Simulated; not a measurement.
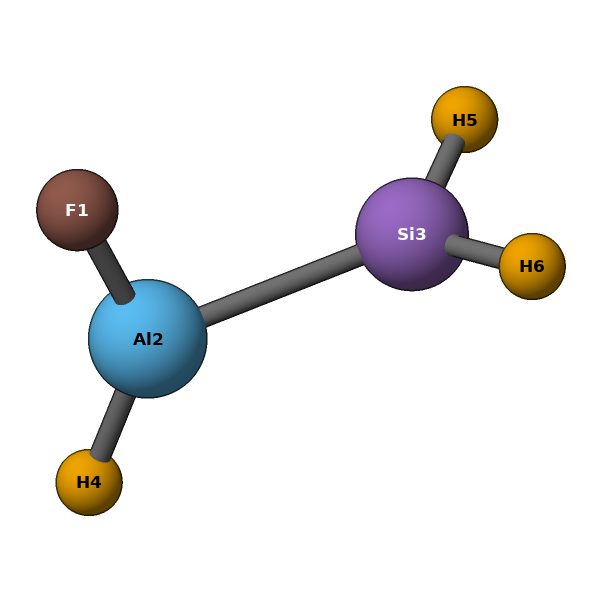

The questions are on Mulliken charges. State: charge +1, singlet. The geometry was computed by an optimisation with PBE0-D4/def2-TZVP. No frequency run is at hand to confirm it as a minimum. Method: RKS PBE0-D4/def2-TZVP.

List the Mulliken charges.

```json
{"atom": "F1", "value (e)": "−0.26"}
{"atom": "Al2", "value (e)": "0.70"}
{"atom": "Si3", "value (e)": "0.28"}
{"atom": "H4", "value (e)": "0.03"}
{"atom": "H5", "value (e)": "0.12"}
{"atom": "H6", "value (e)": "0.12"}
```

Mulliken values depend strongly on the basis set and can even reverse the polarity of a bond.

Cost: the PBE0-D4/def2-TZVP relaxation behind this (6 atoms in its input) took 40 s (wall time) on 2 threads of Arm Neoverse V1. The host was shared, so the time is rough. The program was a development build.
